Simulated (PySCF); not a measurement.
H$_{7}$PSi$_{2}$ (SMILES [SiH3]P[SiH3])

```xyz
10

Si    1.6316    0.4752   -0.1043
P    -0.0964   -0.2762   -1.3584
Si   -1.6696   -0.1675    0.2647
H     1.7165   -0.1648    1.2452
H     1.4512    1.9475    0.0705
H     2.9006    0.2197   -0.8489
H     0.1967   -1.6604   -1.1488
H    -2.9017   -0.8612   -0.2155
H    -1.9762    1.2766    0.4921
H    -1.2349   -0.7795    1.5584
```

Geometry: PBE0-D3(BJ)/def2-SVP.

Level of theory: PySCF, PBE0/pcSseg-1, SCF density, gas phase, non-relativistic.

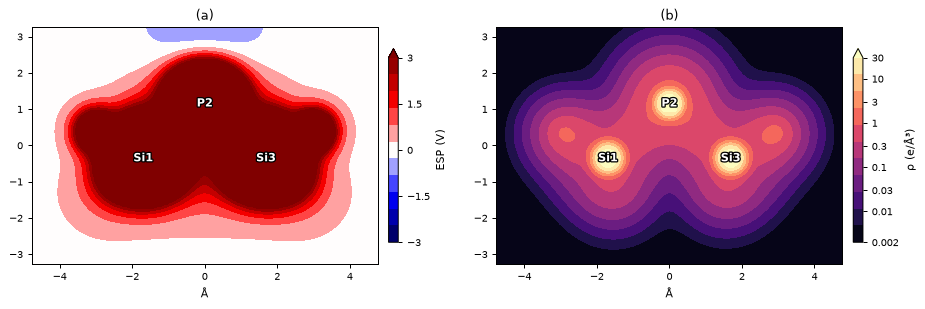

Figure 1. (a) molecular electrostatic potential; (b) total electron density on the plane of atoms Si1, P2 and Si3.

### What does the map show?

The plane passes through Si and P nuclei.
Si–P (2.26 Å): ρ at the midpoint is about 0.72 e/Å³, with its minimum of 0.63 e/Å³ about 0.8 Å from Si.
In this plane, outside the dense part of the molecule, the potential is most negative (−0.6 V) near P2.

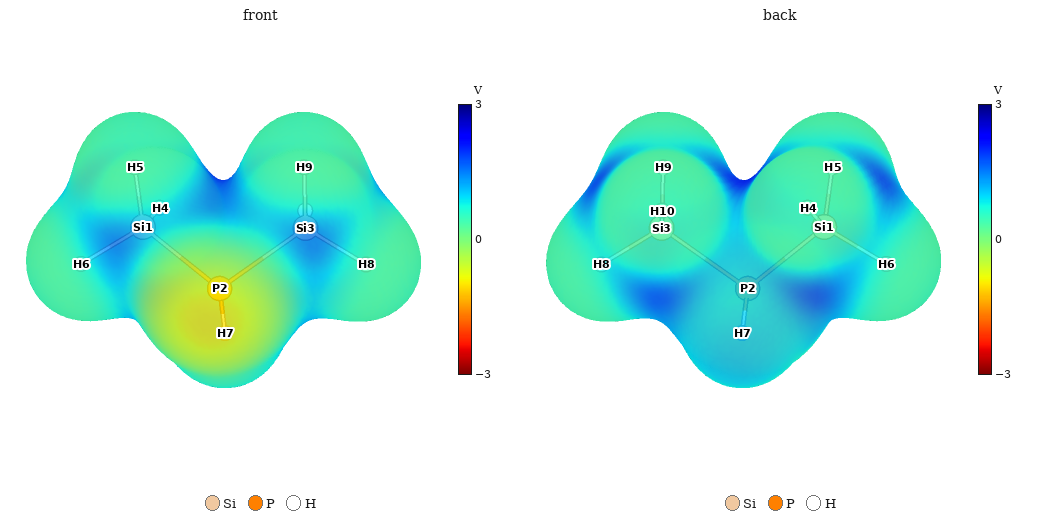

Figure 2. The molecular electrostatic potential painted on the density surface at 0.004 e/bohr³, seen from the front and from behind; the colour scale runs from red (negative) to blue (positive).

### Where is the surface potential most negative and most positive?

The most negative region (about −1.0 V) lies over P2, the most positive (about +2.0 V) over Si1 and Si3.

### How polar is the molecule by this calculation?

Its dipole moment is 0.97 D.

The PBE0/pcSseg-1 NMR shielding run behind this (10 atoms in its input) needed 15 s of wall time on one thread (processor not recorded).
